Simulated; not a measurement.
# Gap series from Be(0001) / 3.5 Å vacuum / Be(0001)

The current across several gaps between the same faces, first Be(0001) / 3.5 Å vacuum / Be(0001).

Main program and level: unnamed code; plane-wave DFT, r2SCAN, PAW files; density and current solved under bias between two reservoirs (Landauer), atoms on ideal sites.

### Step 1. Set-up

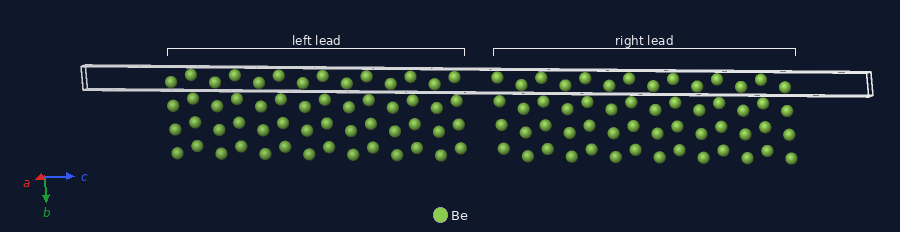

Start, viewed from the side, with the c axis across the page; beryllium green. 1×4×1 cells are drawn.

The cell holds 28 atoms: 28 Be. Its edges and angles: a = 2.287 Å, b = 2.287 Å, c = 64.083 Å, α = 90.0°, β = 90.0°, γ = 120.0°. It derives from Be. Regions: left lead, 14 atoms (14 Be); right lead, 14 atoms (14 Be). Vacuum lies along c.

### Step 2. Gap of 3.5 Å

The density is solved on a 10×10 mesh with one point along the slab's normal, since vacuum closes the cell; the transmission takes a finer 22×22 mesh, because tunnelling weighs small parts of the zone. The current is taken at 300 K, and the energy step of 0.036 eV resolves that Fermi function; the density is filled with the wider smearing of 0.1 eV, which the coarser mesh needs. The outer part of each lead acts as a reservoir.

Input file input.yaml:

```yaml
crystal:
  lattice:
    - [2.2866, 0.0, 0.0]
    - [-1.1433, 1.9802536883, 0.0]
    - [0.0, 0.0, 64.0829]
  atoms:
    - { symbol: Be, position: [0.3333333333, 0.6666666667, 0.1092335085] }
    - { symbol: Be, position: [0.6666666667, 0.3333333333, 0.137191825] }
    - { symbol: Be, position: [0.3333333333, 0.6666666667, 0.1651501415] }
    - { symbol: Be, position: [0.6666666667, 0.3333333333, 0.193108458] }
    - { symbol: Be, position: [0.3333333333, 0.6666666667, 0.2210667744] }
    - { symbol: Be, position: [0.6666666667, 0.3333333333, 0.2490250909] }
    - { symbol: Be, position: [0.3333333333, 0.6666666667, 0.2769834074] }
    - { symbol: Be, position: [0.6666666667, 0.3333333333, 0.3049417239] }
    - { symbol: Be, position: [0.3333333333, 0.6666666667, 0.3329000404] }
    - { symbol: Be, position: [0.6666666667, 0.3333333333, 0.3608583569] }
    - { symbol: Be, position: [0.3333333333, 0.6666666667, 0.3888166734] }
    - { symbol: Be, position: [0.6666666667, 0.3333333333, 0.4167749899] }
    - { symbol: Be, position: [0.3333333333, 0.6666666667, 0.4447333064] }
    - { symbol: Be, position: [0.6666666667, 0.3333333333, 0.4726916229] }
    - { symbol: Be, position: [0.6666666667, 0.3333333333, 0.5273083771] }
    - { symbol: Be, position: [0.3333333333, 0.6666666667, 0.5552666936] }
    - { symbol: Be, position: [0.6666666667, 0.3333333333, 0.5832250101] }
    - { symbol: Be, position: [0.3333333333, 0.6666666667, 0.6111833266] }
    - { symbol: Be, position: [0.6666666667, 0.3333333333, 0.6391416431] }
    - { symbol: Be, position: [0.3333333333, 0.6666666667, 0.6670999596] }
    - { symbol: Be, position: [0.6666666667, 0.3333333333, 0.6950582761] }
    - { symbol: Be, position: [0.3333333333, 0.6666666667, 0.7230165926] }
    - { symbol: Be, position: [0.6666666667, 0.3333333333, 0.7509749091] }
    - { symbol: Be, position: [0.3333333333, 0.6666666667, 0.7789332256] }
    - { symbol: Be, position: [0.6666666667, 0.3333333333, 0.806891542] }
    - { symbol: Be, position: [0.3333333333, 0.6666666667, 0.8348498585] }
    - { symbol: Be, position: [0.6666666667, 0.3333333333, 0.862808175] }
    - { symbol: Be, position: [0.3333333333, 0.6666666667, 0.8907664915] }
kpoints:
  mp_grid: { grid: [10, 10, 1] }
hamiltonian:
  xc: r2scan
scf:
  occupations: { method: fermi_dirac, width: 0.1 }
  max_iter: 80
output:
  current_voltage:
    leads: [[6, 8], [20, 22]]
    bias: [0.25, 0.5, 1.0]
    kmesh: [22, 22]
    de: 0.036
    electrode_ends: [13, 14]
  write_potential: true
  write_density: true
  volumetric_format: npy
  elf: true
```

On the command line:

```console
$ dft run input.yaml --threads 8 --pin off --max-ram 14336MiB --backend cpu --events-out ev --progress --plain --runs-dir out
```

Numbers of over 12 decimals in the logs are rounded to 6 here.

What it wrote:

```text
Engine: dft, x86_64-unknown-linux-gnu
Pseudopotentials: kind: paw
Pseudopotential: Be, paw, valence charge 2, recommended cutoff 500 eV (meta_gga), Be.paw
Functional definition: r2SCAN
  parameter k0 = 0.174
  parameter k1 = 0.065
  parameter a1 = 4.9479
  exchange = r2scan_x(k0 = k0, k1 = k1, a1 = a1)
  correlation = r2scan_c
Crystal: 28 atoms, lattice volume = 290.170 Å³
Basis set: ecut = 500 eV, 7223 PW (Γ), exchange–correlation on 72×72×1920 points (64 copies of the dense FFT grid, shifted against one another)
Bands: 56, of which v1, the nominal top of the filled ones, is band 28 counted from 1 (27 counted from 0)
Symmetry: 12 space group operations
Space group: P-6m2 (ITA 187), of the structure as read, at distance tolerance 6.6e-5 Å
k-points: 14 of 100 (time reversal used)
Non-local potential: Be, projectors of the file, l = 0: 2, l = 1: 2, l = 2: 1
PAW form: soft (Blöchl's): semilocal exchange-correlation on the pseudo side does not see the compensation charge
PAW frozen core: Be, regenerated for the run's functional (the file was generated under x = pbe(κ = 0.804, μ = 0.219515), c = pbe(β = 0.066725))
PAW one-centre angular grid: Be, 302 points (default); XC on 255 of its mesh's 2635 points in the sphere
Initial density: superposition of atomic densities (neutral atoms: chi_scale 0, normalization atom), corrected by the library's trained network
Initial wavefunctions: pseudopotential atomic-orbital guess
Functional: x = r2scan, c = r2scan; τ floored in thin density (d = 2e-4 eV/Å³)
SCF iter   1: F=—  HF=-2611.036346 eV  |F-HF|=—  |Δ(HF+E_count)|=         —  Δρ=4.46e-3  dr2=4.80e0  dr2_τ=7.33e-1  ethr=1.77e-3  ⟨swp⟩=9.7  Hψ=5698  notcnv=0  defer=144
preconditioner: auto → LDOS  [metal: Δε(μ)=0.043 eV  Ē_g=9.971 eV  σ=0.100 eV  W_gap=0.11  n_scr=42 (ndim 8)  ℏωp=16.3 eV  f_vac=0.156  D(μ)=4.58/eV (n_scr^D=34)  β→1.0]
SCF iter   2: F=—  HF=-2611.131539 eV  |F-HF|=—  |Δ(HF+E_count)|=   9.52e-2  Δρ=1.37e-3  dr2=2.50e-1  dr2_τ=7.99e-4  ethr=1.77e-3  ⟨swp⟩=2.8  Hψ=1146  notcnv=0  defer=188
SCF iter   3: F=—  HF=-2611.134860 eV  |F-HF|=—  |Δ(HF+E_count)|=   3.32e-3  Δρ=4.35e-4  dr2=4.63e-3  dr2_τ=1.01e-5  ethr=4.46e-4  ⟨swp⟩=1.2  Hψ=611  notcnv=0  defer=188
SCF iter   4: F=—  HF=-2611.135473 eV  |F-HF|=—  |Δ(HF+E_count)|=   6.13e-4  Δρ=8.98e-5  dr2=3.82e-4  dr2_τ=4.69e-7  ethr=8.27e-6  ⟨swp⟩=2.5  Hψ=1033  notcnv=0  defer=188
SCF iter   5: F=—  HF=-2611.135470 eV  |F-HF|=—  |Δ(HF+E_count)|=   2.91e-6  Δρ=2.09e-5  dr2=2.96e-5  dr2_τ=2.39e-8  ethr=6.82e-7  ⟨swp⟩=1.9  Hψ=858  notcnv=0  defer=188
SCF iter   6: F=—  HF=-2611.135468 eV  |F-HF|=—  |Δ(HF+E_count)|=   1.64e-6  Δρ=5.61e-6  dr2=9.39e-7  dr2_τ=3.12e-9  ethr=5.29e-8  ⟨swp⟩=1.7  Hψ=901  notcnv=0  defer=188
SCF iter   7: F=—  HF=-2611.135468 eV  |F-HF|=—  |Δ(HF+E_count)|=   1.09e-7  Δρ=1.89e-6  dr2=1.38e-7  dr2_τ=1.81e-10  ethr=1.79e-10  ⟨swp⟩=21.9  Hψ=5252  notcnv=0
SCF iter   8: F=-2611.135468 eV  HF=-2611.135468 eV  |F-HF|=5.89e-9  |Δ(HF+E_count)|=   4.82e-9  Δρ=6.07e-7  dr2=7.64e-9  dr2_τ=2.08e-11  ethr=1.79e-10  ⟨swp⟩=3.1  Hψ=1350  notcnv=0
SCF 1 converged in 8 iterations: F = -2611.135468 eV  dr2 = 7.64e-9
  greatest PAW one-centre occupation: 0.370 electrons in one spin orbital (limit 2), on the Be atom at site 26 (counted from 0), in its partial waves of l = 0
bias +0 V, iteration  1: dr2 4.77e-2 eV, mean Fermi level 4.9271 eV
bias +0 V, iteration  2: dr2 7.03e-4 eV, mean Fermi level 4.9319 eV
bias +0 V, iteration  3: dr2 5.37e-5 eV, mean Fermi level 4.9312 eV
bias +0 V, iteration  4: dr2 8.28e-7 eV, mean Fermi level 4.9314 eV
bias +0 V, iteration  5: dr2 5.32e-8 eV, mean Fermi level 4.9314 eV
bias +0.25 V, iteration  1: dr2 8.21e0 eV, mean Fermi level 4.9257 eV
bias +0.25 V, iteration  2: dr2 8.48e-1 eV, mean Fermi level 4.9239 eV
bias +0.25 V, iteration  3: dr2 2.12e-2 eV, mean Fermi level 4.9272 eV
bias +0.25 V, iteration  4: dr2 1.30e-3 eV, mean Fermi level 4.9268 eV
bias +0.25 V, iteration  5: dr2 2.12e-5 eV, mean Fermi level 4.9268 eV
bias +0.25 V, iteration  6: dr2 1.46e-6 eV, mean Fermi level 4.9268 eV
bias +0.25 V, iteration  7: dr2 2.28e-7 eV, mean Fermi level 4.9268 eV
bias +0.25 V, iteration  8: dr2 2.56e-8 eV, mean Fermi level 4.9268 eV
bias +0.5 V, iteration  1: dr2 9.89e0 eV, mean Fermi level 4.9149 eV
bias +0.5 V, iteration  2: dr2 3.20e-1 eV, mean Fermi level 4.9172 eV
bias +0.5 V, iteration  3: dr2 6.76e-2 eV, mean Fermi level 4.9179 eV
bias +0.5 V, iteration  4: dr2 2.61e-4 eV, mean Fermi level 4.9187 eV
bias +0.5 V, iteration  5: dr2 9.48e-6 eV, mean Fermi level 4.9188 eV
bias +0.5 V, iteration  6: dr2 1.23e-6 eV, mean Fermi level 4.9188 eV
bias +0.5 V, iteration  7: dr2 8.36e-8 eV, mean Fermi level 4.9188 eV
bias +1 V, iteration  1: dr2 3.88e1 eV, mean Fermi level 4.9013 eV
bias +1 V, iteration  2: dr2 7.95e-1 eV, mean Fermi level 4.9189 eV
bias +1 V, iteration  3: dr2 2.41e-1 eV, mean Fermi level 4.9102 eV
bias +1 V, iteration  4: dr2 8.80e-2 eV, mean Fermi level 4.9031 eV
bias +1 V, iteration  5: dr2 9.63e-4 eV, mean Fermi level 4.9044 eV
bias +1 V, iteration  6: dr2 7.19e-4 eV, mean Fermi level 4.9045 eV
bias +1 V, iteration  7: dr2 9.23e-5 eV, mean Fermi level 4.9044 eV
bias +1 V, iteration  8: dr2 1.01e-5 eV, mean Fermi level 4.9044 eV
bias +1 V, iteration  9: dr2 1.11e-6 eV, mean Fermi level 4.9044 eV
bias +1 V, iteration 10: dr2 5.77e-7 eV, mean Fermi level 4.9044 eV
bias +1 V, iteration 11: dr2 1.11e-7 eV, mean Fermi level 4.9044 eV
bias +1 V, iteration 12: dr2 1.47e-8 eV, mean Fermi level 4.9044 eV
transmission: 160 of 1560 steps passed
transmission: 326 of 1560 steps passed
[...]
transmission: 1560 of 1560 steps passed
WARN: The output density's exchange-correlation potential varies sharply where the density is thin. Do not read a vacuum level from v_tot or v_xc, or from such a field of the output density. On a cell that repeats whose density bears no net charge and no dipole along the vacuum's axis use v_es (v_loc + v_h of the components); under efield.dipole_correction with no amplitude use v_es + v_field, which holds any externa [...]
SCF converged after 8 iterations
Free energy (F): -2611.135468 eV
Harris-Foulkes:  -2611.135468 eV  (|F-HF|=5.89e-9)
Internal energy: -2610.966510 eV  (E = F + TS)
E sigma→0 (E₀):  -2611.050989 eV
Entropy (-TS):   -0.168958 eV (-6.034 meV/atom)
Fermi energy:    4.931836 eV
--- Per-component energies (eV) ---
  E_band       = -1.476941
  E_kinetic    = 566.682773
  E_local      = -21268.363316  (includes V_loc(G=0)·N_el)
  E_nonlocal   = 117.649605
  E_hartree    = 10604.767986
  E_xc         = -523.910793
  E_vxc        = -614.792235  (∫ρ·V_xc dr)
  E_paw        = -1704.813374  (= ΣΔE_a)
  E_vpaw       = -36.514807  (= ΣTr[D̂ρ^β])
  E_aug_tail   = -0.000010  (compensation charges beyond the density's cutoff)
  E_vtau       = 24.330425  (kinetic-family band-sum trace: ∫τ·v_τ [+ j·A + Jᵃ·Aᵃ] dr)
  E_ewald      = 9597.357377
  E_core_change = -0.336757  (= ΣΔE_core)
  E_smearing   = -0.168958  (= −TS)
  E_closure    = 0.000000  (closes the sum)
  Σ components = -2611.135468   (vs F -2611.135468, Δ=0.00e0)
--- Band table (eV; the first three rows and the last of 14) ---
  k-point 0: bands = [... 24 lower, 0.0366, 0.0991, 1.1019, 2.1087, 2.1089, 3.0202, 6.5326, 6.5933, ... 24 higher]
  k-point 1: bands = [... 24 lower, 0.4047, 0.4711, 1.4793, 2.4616, 2.4620, 3.3307, 6.6546, 6.7196, ... 24 higher]
  k-point 2: bands = [... 24 lower, 1.4885, 1.5684, 2.5990, 3.4956, 3.4972, 4.2263, 6.9345, 7.0177, ... 24 higher]
  k-point 13: bands = [... 24 lower, 4.7024, 4.7058, 4.7284, 4.7299, 4.8856, 4.8901, 5.0066, 5.0535, ... 24 higher]
--- Current–voltage curve ---
  leads      : [6, 8] from 7.00 to 30.29 and [20, 22] from 33.79 to 57.08 Å, reservoirs outside 21.82 and 42.26
  electrodes : end at 30.29 and 33.79 Å
  density    : 77 bands, filled at a thermal energy of 1.000e-1 eV; current at 300 K
  bias (V)   current (A)   every other point   every other energy   edges, levels   drop (V)   electrons moved   misfit (meV)   iterations
        +0      0.0000e0            0.0000e0             0.0000e0        0.0000e0     +0.000            0.00e0           70.8   5
     +0.25     5.2890e-7           4.3894e-7            5.2906e-7      3.2918e-13     +0.192           6.44e-4           84.6   8
      +0.5     8.3971e-7           8.5070e-7            8.3968e-7      1.6339e-11     +0.427           2.00e-3           93.8   7
        +1     1.3435e-6           1.5209e-6            1.3435e-6      6.0916e-12     +0.872           6.03e-3          113.3   12
  At 0 V the conductance is 2.4035e-6 S, 5.3080e13 S/m².
```

The job ended after 49 s (8 threads of Intel Xeon 6975P-C (Granite Rapids), shared host; peak memory 2.4 GiB; 5.4 min of CPU time).

In the SCF lines HF is the Harris–Foulkes energy and dr2 the Hartree energy of the density residual, in eV; the loop may stop once dr2 is under the threshold and the program's other checks hold. Hψ counts applications of the Hamiltonian.

Numbers from this step:

```
free energy                               : -2611.1355 eV
energy at zero smearing                   : -2611.0510 eV
Fermi energy                              : 4.932 eV
conductance at 0 V                        : 5.31e13 S/m²
conductance at 0 V per cell               : 0.03102 G₀
current at 0.25 V                         : 5.29e-7 A
voltage drop at 0.25 V                    : 0.1917 V
current at 0.5 V                          : 8.40e-7 A
voltage drop at 0.5 V                     : 0.4267 V
current at 1 V                            : 1.34e-6 A
voltage drop at 1 V                       : 0.8719 V
cell area                                 : 4.528 Å²
I/V at the lowest positive bias, per cell : 0.02730 G₀
```

Cell area 4.528 Å². Table of current through one cell, I by bias:

```
bias (V)  current through one cell, I (μA)
   0.000                                 0
   0.250                             0.529
   0.500                             0.840
   1.000                              1.34
```

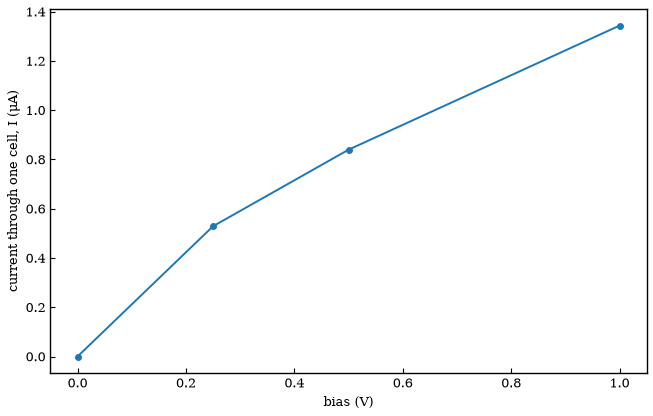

Current through one cell, I against bias.

Curves for up to five of the biases; the window between the two Fermi levels is ±V/2. Transmission per spin, zone mean against energy, zero at the mean Fermi level; read off at these points:

```csv
energy (eV),0 V,0.25 V,0.5 V,1 V
-0.60,-,-,-,0.0291
-0.54,-,-,0.0305,0.0352
-0.40,-,-,0.0347,0.0216
-0.36,-,0.0352,0.0385,0.0217
-0.20,0.0468,0.0416,0.0249,0.0171
-0.14,0.0534,0.0312,0.0254,0.0146
0.00,0.0296,0.0282,0.0170,0.0143
0.20,0.0250,0.0207,0.0186,0.0191
0.25,0.0226,0.0216,0.0186,0.0238
0.40,-,-,0.0189,0.0152
0.47,-,-,0.0236,0.00799
0.60,-,-,-,0.0108
```

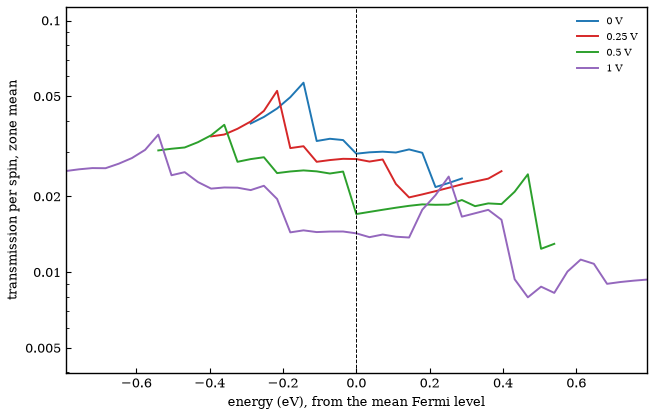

Transmission per spin, zone mean against energy.

Open channels of the leads at 0 V, zone mean against energy, zero at the Fermi level:

| energy (eV) | channels left | channels right |
| --- | --- | --- |
| -0.288 | 0.248 | 0.248 |
| -0.252 | 0.223 | 0.223 |
| -0.216 | 0.223 | 0.223 |
| -0.180 | 0.223 | 0.223 |
| -0.144 | 0.223 | 0.223 |
| -0.108 | 0.198 | 0.198 |
| -0.072 | 0.198 | 0.198 |
| -0.036 | 0.198 | 0.198 |
| 0.000 | 0.186 | 0.186 |
| 0.036 | 0.186 | 0.186 |
| 0.072 | 0.186 | 0.186 |
| 0.108 | 0.161 | 0.161 |
| 0.144 | 0.161 | 0.161 |
| 0.180 | 0.161 | 0.161 |
| 0.216 | 0.136 | 0.136 |
| 0.252 | 0.136 | 0.136 |
| 0.288 | 0.136 | 0.136 |

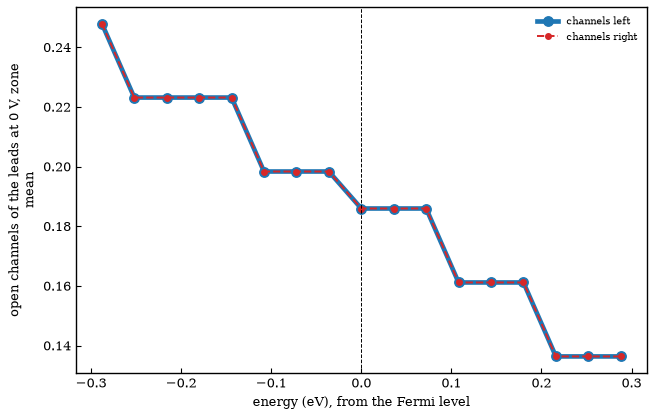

Open channels of the leads at 0 V, zone mean against energy.

Hartree potential energy less that at 0 V, planar mean against z:

| z (Å) | 0.25 V (eV) | 0.5 V (eV) | 1 V (eV) |
| --- | --- | --- | --- |
| 0 | -0.00437 | -0.0104 | -0.0179 |
| 5 | 0.107 | 0.212 | 0.423 |
| 10 | 0.121 | 0.238 | 0.474 |
| 15 | 0.113 | 0.227 | 0.453 |
| 20 | 0.100 | 0.213 | 0.430 |
| 25 | 0.0956 | 0.214 | 0.444 |
| 30 | 0.0809 | 0.205 | 0.429 |
| 35 | -0.0564 | -0.132 | -0.282 |
| 40 | -0.0917 | -0.211 | -0.436 |
| 45 | -0.109 | -0.231 | -0.464 |
| 50 | -0.123 | -0.251 | -0.505 |
| 55 | -0.128 | -0.261 | -0.522 |
| 60 | -0.0960 | -0.194 | -0.382 |

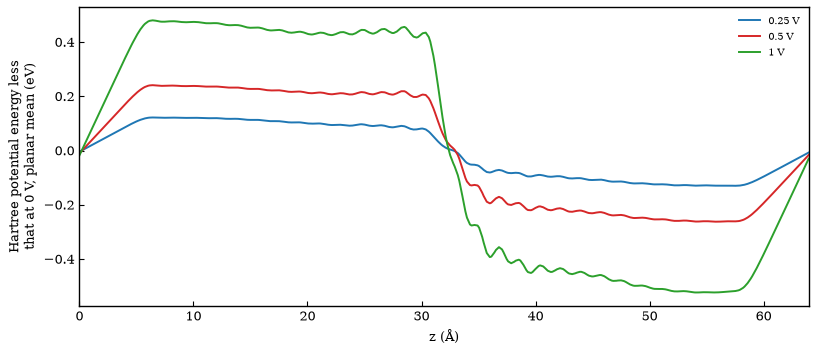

Hartree potential energy less that at 0 V, planar mean against z.

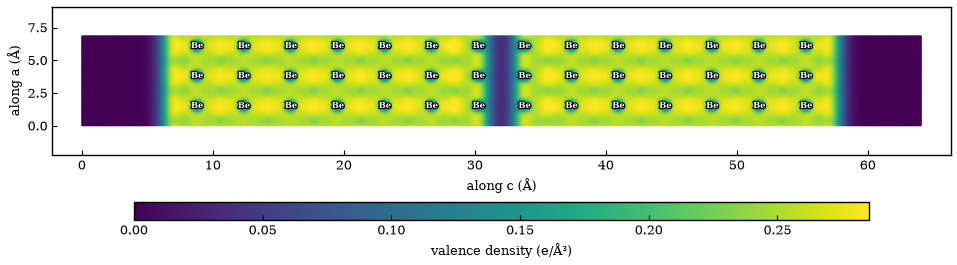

Valence density in the ca plane at fractional y = 0.333, with atoms of Be within 0.2 Å of it. It is the smooth field of the valence electrons, not physical close to the nuclei.

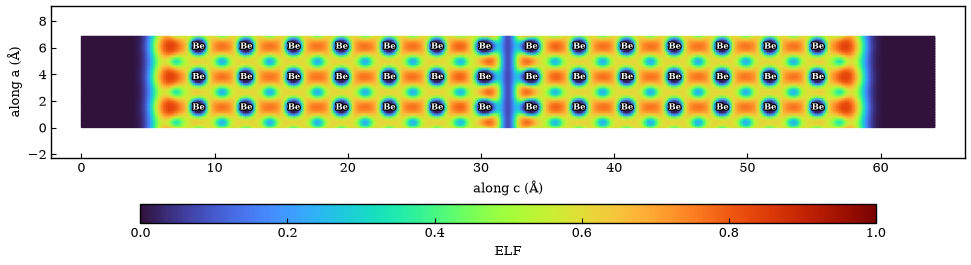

ELF in the ca plane at fractional y = 0.333, with atoms of Be within 0.2 Å of it. It is the smooth field of the valence electrons, not physical close to the nuclei.

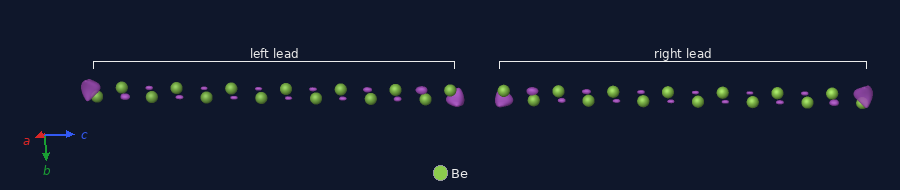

Surface of ELF = 0.76.

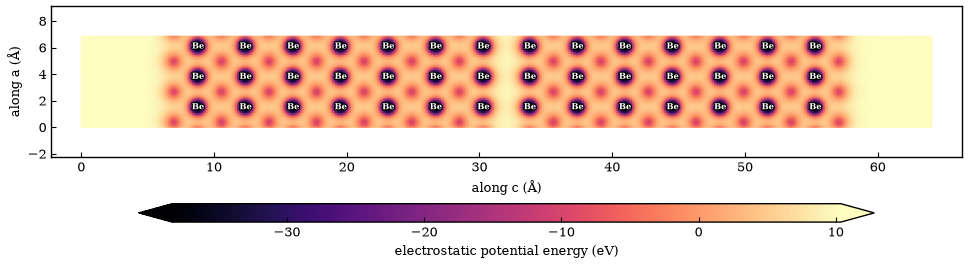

Electrostatic potential energy in the ca plane at fractional y = 0.333, with atoms of Be within 0.2 Å of it. With pseudopotentials it is smooth inside the atoms' cores, unlike the true potential.

I/V at 0.25 V is 0.02730 G0 per cell.

By hand: at 1 V the transmission averages 0.0172 per spin between −V/2 and V/2, so I ≈ G0 T V = 7.748×10⁻⁵ S × 0.0172 × 1 V = 1.3e-6 A, against 1.3e-6 A from the program's sum.

(Part 1 of 2 ends here.)

[Logs are printed without paths, hosts, clocks, repeated set-up lines and the standing remarks that a program may print on its own settings, such as how far it seeks lower states.]

[Hosts, paths, dates, database ids (printed as entryN), source tags and the programs' standing remarks are cut or masked in the printed files.]
